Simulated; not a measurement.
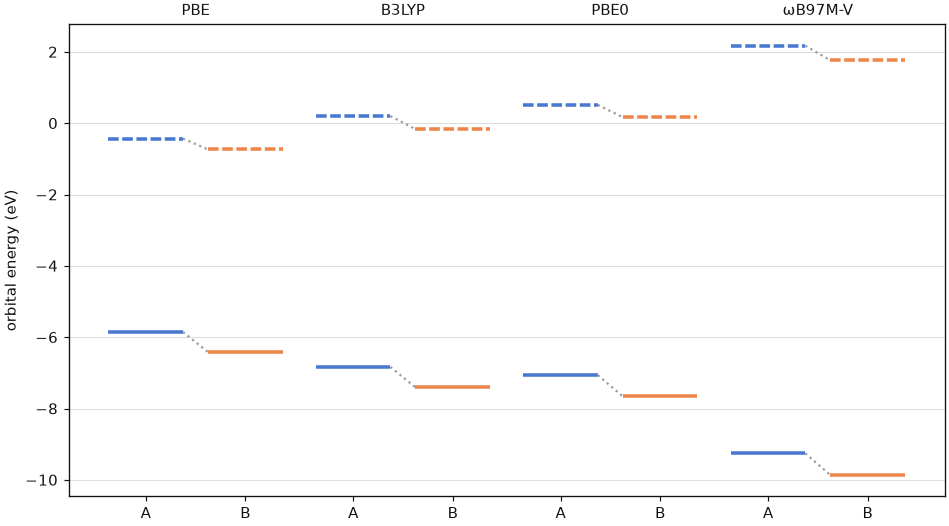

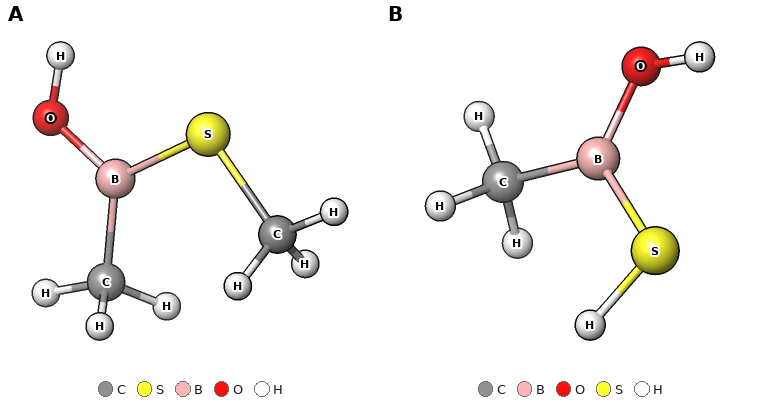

One change: A, C₂H₇BOS (SMILES CSB(C)O), becomes B, CH₅BOS (SMILES CB(O)S). CH₃ on S is replaced by H. HOMO (solid) and LUMO (dashed) computed in def2-TZVPP at PBE0-D4/def2-TZVP geometries, both minima by their frequencies, gas phase. Empty levels above zero depend strongly on the basis.

**What does the change do to HOMO and LUMO?**

PBE: the HOMO falls by 0.56 eV, the LUMO falls by 0.30 eV, and the separation goes from 5.42 to 5.68 eV. B3LYP: the HOMO falls by 0.57 eV, the LUMO falls by 0.36 eV, and the separation goes from 7.03 to 7.24 eV. PBE0: the HOMO falls by 0.59 eV, the LUMO falls by 0.34 eV, and the separation goes from 7.58 to 7.83 eV. ωB97M-V: the HOMO falls by 0.61 eV, the LUMO falls by 0.40 eV, and the separation goes from 11.42 to 11.63 eV.

**Do the functionals agree on the effect?**

They agree on the direction for both levels; the HOMO shift lies between −0.61 and −0.56 eV and the LUMO shift between −0.40 and −0.30 eV, while the separations themselves differ by up to 6.0 eV between functionals.

Note: one conformer of each flexible molecule.
